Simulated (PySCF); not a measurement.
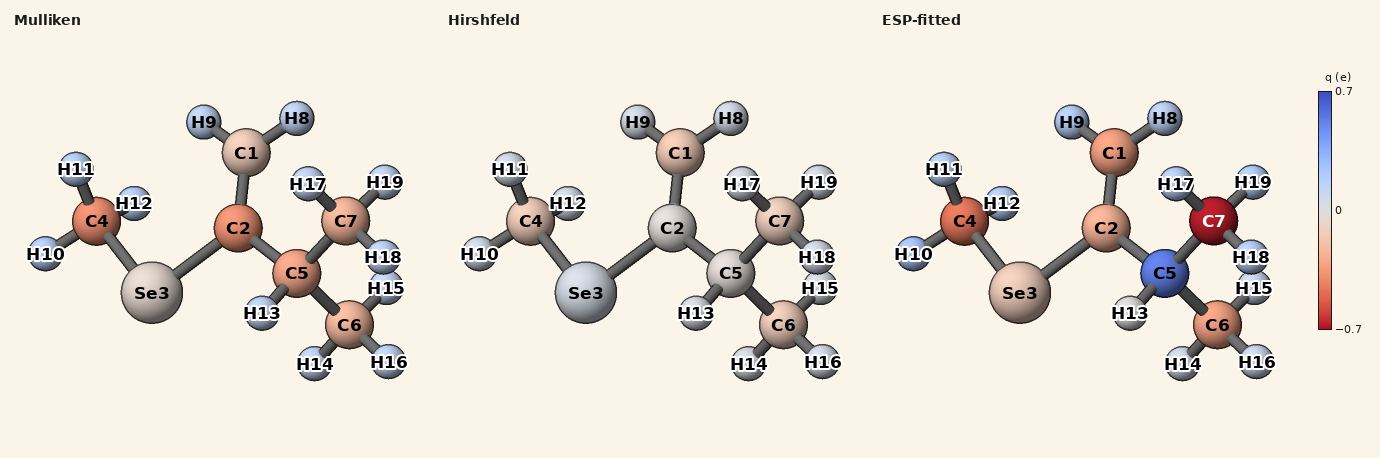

Atomic charges of one calculation by 3 schemes, on one colour scale. The computed structure is the end point of a PBE0-D3(BJ)/def2-SVP optimisation. No frequency run is at hand to confirm it as a minimum. Method: PBE0/pcSseg-1 in methanol (IEF-PCM) (PySCF 2.14.0).

> Which scheme gives the most polar picture (largest mean size of the charges)?

The ESP-fitted charges are the largest in size here, and the Hirshfeld charges the smallest.

> On which atom do the schemes disagree most?

On C5 (from −0.29 to 0.52 e).

List the charges (e), one line for each set of equivalent atoms.

```
atom  Mulliken  Hirshfeld  ESP-fitted
  C1     −0.12      −0.14       −0.32
  C2     −0.36      −0.03       −0.24
 Se3     −0.04       0.04       −0.12
  C4     −0.37      −0.13       −0.45
  C5     −0.29      −0.02        0.52
  C6     −0.22      −0.12       −0.31
  C7     −0.23      −0.11       −0.66
  H8      0.13       0.05        0.14
  H9      0.13       0.04        0.17
 H10      0.17       0.06        0.22
 H11      0.17       0.05        0.16
 H12      0.17       0.05        0.17
 H13      0.14       0.03       −0.01
 H14      0.12       0.02        0.05
 H15      0.11       0.04        0.08
 H16      0.13       0.04        0.08
 H17      0.13       0.04        0.16
 H18      0.13       0.05        0.16
 H19      0.12       0.04        0.18
```

The PBE0/pcSseg-1 NMR shielding run behind this (19 atoms in its input) took 35 s on one thread of Arm Neoverse V1, with a peak memory of 1.1 GiB. The host was shared with other jobs.
